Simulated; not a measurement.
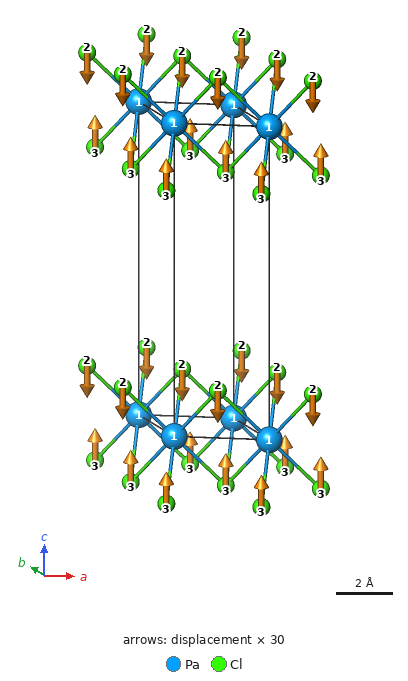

A relaxation of a crystal of PaCl$_{2}$ (built on the CdI2 type). The starting structure is drawn; orange arrows show the displacements (the part carried along by the change of the cell is left out), 30 times their true length.

The picture is a ball-and-stick view of the cell of the calculation, seen slightly off an axis.

Case: volume × 1.020.

All numbers below come from DFT PBE, scalar-relativistic, plane waves, PAW. Settings: plane-wave cutoff 420 eV; k-point mesh 12 × 12 × 4; occupations gaussian; smearing width 0.05 eV; collinear spin; cell relaxed at fixed volume; force threshold 0.01 eV/Å; at most 40 steps.

Which element moves most?

Chlorine: up to 0.040 Å, against 0.000 Å for protactinium.

What happened in the run?

The largest moves relative to the cell, 0.040 Å, are those of Cl2 and Cl3. Cl2 goes along −c. Pa stays in place. The drawn cell changes at constant volume: a = b 3.454 → 3.431 Å (−0.6 %), c 11.611 → 11.761 Å (+1.3 %). Near-neighbour distances that change, for instance: Pa1–Pa1 3.454 → 3.431 Å, Pa1–Cl2 2.825 → 2.806 Å. The space group stays P-3m1 (No. 164). The energy falls by 6.5 meV per cell of the calculation in 2 accepted moves (4 points after the start). Largest force component: 0.17 eV/Å at the start, 0.0042 eV/Å at the end. The pressure goes from −0.87 to 0.01 GPa. The line search rejected the trial step at point 1 of the run. The SCF was repeated once at an unchanged geometry on a basis and grid sized afresh for the cell, which shifted the energy by less than 0.05 meV per cell of the calculation at most. The program noted that the starting moments weren't kept.

The PBE fixed-volume relaxation behind this (3 atoms in its input) took 59 s on 2 threads of Arm Neoverse V2, with a peak memory of 0.61 GiB. Command: `dft run input.yaml --threads 2 --pin off --max-ram 3072MiB --backend cpu --events-out ev --progress --plain --runs-dir out`. The host was shared, and the program was a development build.
